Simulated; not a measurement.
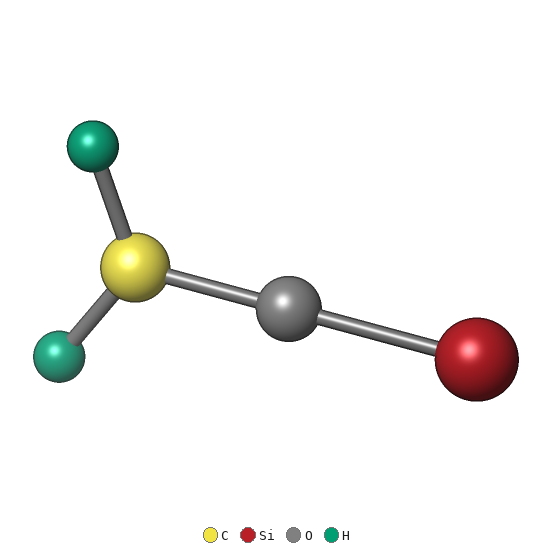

Simulated data, not a measurement (program: the program).

Rendered structure (ball-and-stick style). Every bond is drawn as one stick, whatever its order.

Question: Give the formula.

Answer: CH₂OSi, 5 atoms: 1 carbon, 2 hydrogen, 1 oxygen and 1 silicon.

Question: Count the bonded pairs by element.

Answer: 2 C–H, 1 O–Si, 1 C–O. Sticks follow a distance rule.

Timing: the PBE0-D4/def2-TZVP run behind this (5 atoms in its input) took 13 s of wall time on 2 threads of Arm Neoverse V1. The host was shared, so the time is rough. The program was a development build.
